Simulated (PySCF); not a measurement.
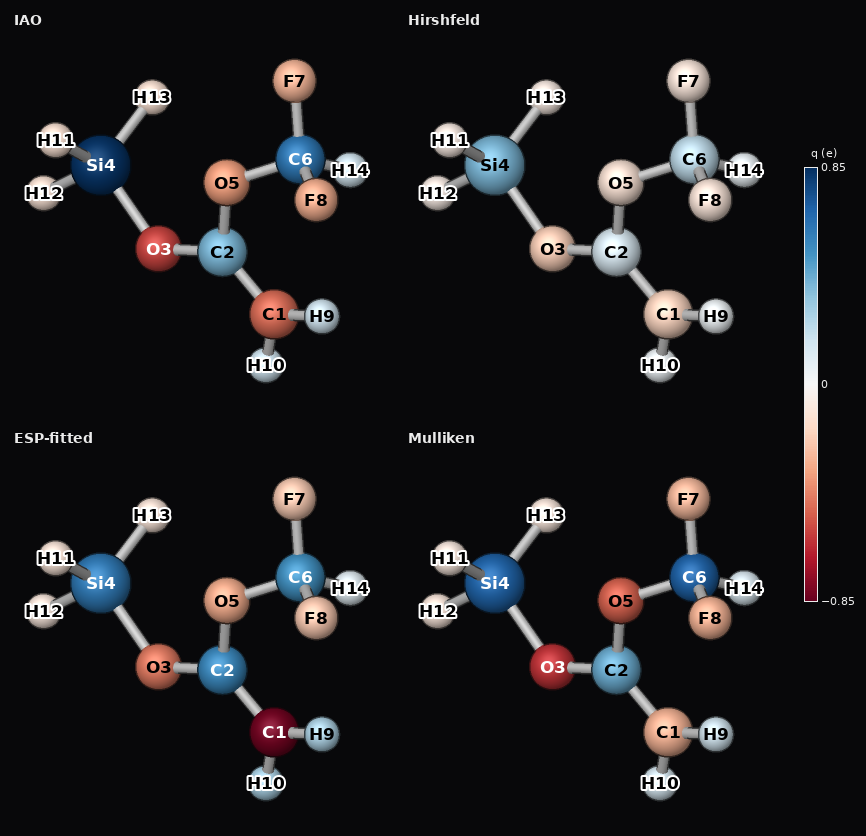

Atomic charges of one calculation by 4 schemes, on one colour scale. The computed structure is the end point of a PBE0-D3(BJ)/def2-SVP optimisation. No frequency run is at hand to confirm it as a minimum. Level of theory: PBE0/pcSseg-1 in acetonitrile (IEF-PCM) (PySCF 2.14.0).

Question: On which atom do the schemes disagree most?

Answer: On C1 (from −0.82 to −0.18 e).

List the charges (e), one line for each set of equivalent atoms.

```
atom    IAO  Hirshfeld  ESP-fitted  Mulliken
  C1  −0.47      −0.18       −0.82     −0.29
  C2   0.39       0.14        0.55      0.42
  O3  −0.57      −0.20       −0.44     −0.61
 Si4   0.83       0.39        0.60      0.68
  O5  −0.35      −0.11       −0.31     −0.50
  C6   0.61       0.22        0.52      0.69
  F7  −0.28      −0.10       −0.22     −0.27
  F8  −0.30      −0.10       −0.22     −0.29
  H9   0.17       0.04        0.26      0.16
 H10   0.18       0.05        0.28      0.15
 H11  −0.12      −0.07       −0.10     −0.08
 H12  −0.11      −0.07       −0.09     −0.09
 H13  −0.12      −0.07       −0.11     −0.09
 H14   0.16       0.07        0.10      0.13
```

Run time: the PBE0/pcSseg-1 NMR shielding run behind this (14 atoms in its input) took 67 s of wall time on one thread of Intel Xeon at 2.5 GHz, with a peak memory of 0.89 GiB. The host was shared with other jobs, which can slow a run.
